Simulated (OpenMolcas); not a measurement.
# CH5Ge: excited-state calculation (part 1 of 3)

System: CH5Ge, multiplicity 2, SMILES [CH3][GeH2].
Method: CASPT2/ANO-S-VDZP (OpenMolcas 26.06).

The geometry comes from this level: PBE0-D4/def2-TZVP.

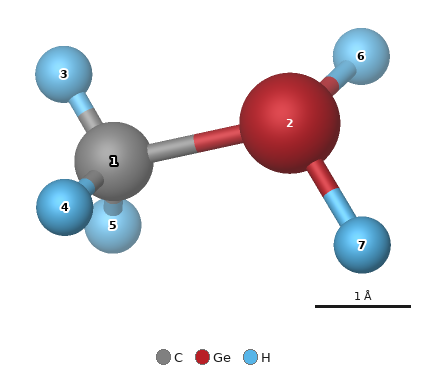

The structure (ball-and-stick view, seen at a tilt; atoms are numbered from 1 in the order of the input). Sticks mark near contacts.

Key numbers:

```json
{"quantity": "outcome", "value": "converged"}
{"quantity": "total energy", "value": "−2116.370889 hartree"}
{"quantity": "CASSCF energy", "value": "−2116.147805 hartree"}
{"quantity": "basis functions", "value": "66"}
{"quantity": "hardware", "value": "1 thread of Intel Xeon @ 2.50GHz (Skylake/Cascade Lake), 160 GiB of memory available, shared host"}
{"quantity": "wall time", "value": "11 s"}
{"quantity": "peak memory", "value": "0.14 GiB"}
```

Settings chosen away from the usual ones: rthr set to [1e-10, 0.0001, 1e-05] (from default).

Input file:
```
&GATEWAY
  Coord
  7
  angstrom
  C       -0.247600      -0.809300      -0.206400
  Ge       0.396000       0.824800       0.663000
  H       -1.153200      -1.166400       0.283800
  H        0.513100      -1.588100      -0.157000
  H       -0.473200      -0.603400      -1.255600
  H       -0.673100       1.940800       0.621200
  H        1.699200       1.333700       0.005300
  Basis=ANO-S-VDZP
  Group=NoSym
  RICD

&SEWARD

&RASSCF
  FileOrb=$CurrDir/step2.RasOrb
  Spin=2
  Nactel=5 0 0
  Inactive=19
  Ras2=5
  CIRoot=3 3 1
  Thrs=1e-10 0.0001 1e-05
  OrbListing=Nothing
  OrbAppear=Compact

&CASPT2
  Multistate=all
  NoMultistate
  Shift=0.2
```

Command:
```bash
export MOLCAS_MEM=1860
pymolcas step5.input > step5.log
```

Log:
```
--- Start Module: gateway ---

                                              &GATEWAY

                       available to each process: 1.9 GB of memory, 1 thread

++    Symmetry information:
      ---------------------

                    Character Table for C1

                             E
                    a        1  x, y, xy, Rz, z, xz, Ry, yz, Rx, I
--

++    Basis set information:
      ----------------------

      Basis set label: C.ANO-S...3S2P1D.

      Electronic valence basis set:
      ------------------
      Associated Effective Charge   6.000000 au
      Associated Actual Charge      6.000000 au
      Nuclear Model: Point charge

      Shell  nPrim  nBasis  Cartesian Spherical Contaminant
         s      10       3        X
         p       6       2        X
         d       3       1                 X

      Basis set label: GE.ANO-S...5S4P2D.

      Electronic valence basis set:
      ------------------
      Associated Effective Charge  32.000000 au
      Associated Actual Charge     32.000000 au
      Nuclear Model: Point charge

      Shell  nPrim  nBasis  Cartesian Spherical Contaminant
         s      17       5        X
         p      15       4        X
         d       9       2                 X

      Basis set label: H.ANO-S...2S1P.

      Electronic valence basis set:
      ------------------
      Associated Effective Charge   1.000000 au
      Associated Actual Charge      1.000000 au
      Nuclear Model: Point charge

      Shell  nPrim  nBasis  Cartesian Spherical Contaminant
         s       7       2        X
         p       3       1        X
--

++    Molecular structure info:
      -------------------------

                    ************************************************
                    **** Cartesian Coordinates / bohr, angstrom ****
                    ************************************************

     Center  Label                x              y              z                     x              y              z
        1      C1              -0.467896      -1.529355      -0.390039             -0.247600      -0.809300      -0.206400
        2      GE2              0.748332       1.558646       1.252888              0.396000       0.824800       0.663000
        3      H3              -2.179232      -2.204177       0.536304             -1.153200      -1.166400       0.283800
        4      H4               0.969618      -3.001074      -0.296687              0.513100      -1.588100      -0.157000
        5      H5              -0.894218      -1.140261      -2.372740             -0.473200      -0.603400      -1.255600
        6      H6              -1.271975       3.667580       1.173898             -0.673100       1.940800       0.621200
        7      H7               3.211023       2.520328       0.010016              1.699200       1.333700       0.005300

                    ***************************************
                    *    InterNuclear Distances / bohr    *
                    ***************************************

               1 C1            2 GE2           3 H3            4 H4            5 H5            6 H6
    1 C1       0.000000
    2 GE2      3.703265        0.000000
    3 H3       2.059652        4.821095        0.000000
    4 H4       2.059398        4.820913        3.353234        0.000000
    5 H5       2.065005        4.809080        3.353463        3.353582        0.000000
    6 H6       5.486400        2.921555        5.975548        7.187372        5.986374        0.000000
    7 H7       5.485838        2.921372        7.186986        5.966895        5.994200        4.771590

               7 H7
    7 H7       0.000000

                    *******************************************
                    *    InterNuclear Distances / angstrom    *
                    *******************************************

               1 C1            2 GE2           3 H3            4 H4            5 H5            6 H6
    1 C1       0.000000
    2 GE2      1.959684        0.000000
    3 H3       1.089921        2.551214        0.000000
    4 H4       1.089786        2.551117        1.774455        0.000000
    5 H5       1.092754        2.544856        1.774576        1.774639        0.000000
    6 H6       2.903278        1.546020        3.162124        3.803393        3.167853        0.000000
    7 H7       2.902981        1.545923        3.803189        3.157545        3.171994        2.525017

               7 H7
    7 H7       0.000000

                    **************************************
                    *    Valence Bond Angles / degree    *
                    **************************************
                          Atom centers                 Phi
                      3 H3       1 C1       4 H4       108.99
                      3 H3       1 C1       5 H5       108.79
                      4 H4       1 C1       5 H5       108.80
                      6 H6       2 GE2      7 H7       109.50
--

            Nuclear Potential Energy            106.65304436 au

--- Stop Module: gateway /rc=_RC_ALL_IS_WELL_ ---
--- Module gateway spent 2 seconds ---

--- Start Module: seward ---

                                              &SEWARD

                       available to each process: 1.9 GB of memory, 1 thread

               SEWARD will generate:
                  Multipole Moment integrals up to order  2
                  Kinetic Energy integrals
                  Nuclear Attraction integrals (point charge)
                  One-Electron Hamiltonian integrals
                  Velocity integrals
                  Orbital angular momentum around (  0.5446   1.0632   0.9562 )
                  Velocity quadrupole around (  0.5446   1.0632   0.9562 )
                  RI decomposed two-electron repulsion integrals stored Cholesky style
                   - acCD auxiliary basis
                   - CD Threshold:   1.00E-04

                   Integrals are discarded if absolute value <: 1.00E-14
                   Integral cutoff threshold is set to       <: 1.00E-16

            Nuclear Potential Energy            106.65304436 au

      Basis set specifications :
      Symmetry species         a
      Basis functions           66

--- Stop Module: seward /rc=_RC_ALL_IS_WELL_ ---
--- Module seward spent 2 seconds ---

--- Start Module: rasscf ---

                                              &RASSCF

                       available to each process: 1.9 GB of memory, 1 thread

      Header of the ONEINT file:
      --------------------------

      OrdInt status: non-squared

      Cartesian coordinates in angstrom:
      -----------------------------------------------------
      No.  Label        X            Y            Z
      -----------------------------------------------------
       1   C1        -0.24760000  -0.80930000  -0.20640000
       2   GE2        0.39600000   0.82480000   0.66300000
       3   H3        -1.15320000  -1.16640000   0.28380000
       4   H4         0.51310000  -1.58810000  -0.15700000
       5   H5        -0.47320000  -0.60340000  -1.25560000
       6   H6        -0.67310000   1.94080000   0.62120000
       7   H7         1.69920000   1.33370000   0.00530000
      -----------------------------------------------------
      Nuclear repulsion energy =  106.65304436

++    Wave function specifications:
      -----------------------------

      Number of closed shell electrons          38
      Number of electrons in active shells       5
      Max number of holes in RAS1 space          0
      Max nr of electrons in RAS3 space          0
      Number of inactive orbitals               19
      Number of active orbitals                  5
      Number of secondary orbitals              42
      Spin quantum number                      0.5
      State symmetry                             1
--

++    Orbital specifications:
      -----------------------

      Symmetry species                           1
                                                 a
      Frozen orbitals                            0
      Inactive orbitals                         19
      Active orbitals                            5
      RAS1 orbitals                              0
      RAS2 orbitals                              5
      RAS3 orbitals                              0
      Secondary orbitals                        42
      Deleted orbitals                           0
      Number of basis functions                 66
--

++    CI expansion specifications:
      ----------------------------

      Number of CSFs                            75
      Number of determinants                   100
      Number of root(s) required                 3
      Root chosen for geometry opt.              3
      CI roots used                              1     2     3
      weights                                0.333 0.333 0.333
      highest root included in the CI            3
      max. size of the explicit Hamiltonian     75
--

++    Optimization specifications:
      ----------------------------

      RASSCF algorithm: LK RI/DF
      Maximum number of macro iterations       200
      Maximum number of SX iterations          100
      Threshold for RASSCF energy            1.000E-10
      Threshold for max MO rotation          1.000E-04
      Threshold for max BLB element          1.000E-05
      Level shift parameter                  5.000E-01
      Make Quasi-Newton update
--

      The MO-coefficients are taken from the file:
      step2.RasOrb
      Title: RASSCF average (pseudo-natural) orbitals

      Total molecular charge    0.00

      ************************************************************************************************************************
      *                                            Wave function control section                                             *
      ************************************************************************************************************************

                                         RASSCF iterations: Energy and convergence statistics
                                         ----------------------------------------------------

          iter iter root      energy       change     param      element    value   shift minimum  type update hh:mm:ss
 Nr of preliminary CI iterations:   1
      Total energies have been shifted. Add                -2000.00 au
        1   1    4    0  -116.01667004    0.00E+00  -3.31E-05   21  26 1 -5.45E-06   0.36   0.00    SX    NO    0:00:00
        2   1    4    0  -116.01667004   -5.96E-10* -2.27E-05   21  28 1 -2.64E-06   0.36   0.00    SX    NO    0:00:00
        3   1    3    0  -116.01667004   -2.64E-10*  1.68E-05   19  21 1  1.68E-06   0.36   0.00    SX    NO    0:00:00
        4   1    3    0  -116.01667004   -1.51E-10* -1.41E-05   19  21 1  1.48E-06   0.36   0.00    SX    NO    0:00:00
        5   1    3    0  -116.01667004   -1.03E-10* -7.84E-05   19  21 1  1.32E-06   0.36   2.50    QN   YES    0:00:00
        6   1    3    0  -116.01667004   -2.40E-10* -1.32E-05   21  28 1  8.94E-07   0.36   1.05    QN   YES    0:00:00
        7   1    3    0  -116.01667004   -1.18E-11  -3.69E-05   21  28 1  6.00E-07   0.36   2.50    QN   YES    0:00:00
      Convergence after  7 iterations
        8   1    3    0  -116.01667004   -2.50E-11  -3.69E-05   21  28 1 -3.20E-07   0.36   2.50    QN   YES    0:00:00

      ************************************************************************************************************************
                                                      Wave function printout:
                       occupation of active orbitals, and spin coupling of open shells (u,d: Spin up or down)
      ************************************************************************************************************************

      Note: transformation to natural orbitals
      has been made, which may change the order of the CSFs.

      printout of CI-coefficients larger than  0.05 for root  1
      energy=   -2116.147805
      conf/sym  11111     Coeff  Weight
             1  22u00  -0.98703 0.97423
             2  2u200  -0.05385 0.00290
             3  u2200  -0.05014 0.00251
             4  220u0  -0.06619 0.00438
            33  20u02  -0.06595 0.00435
```
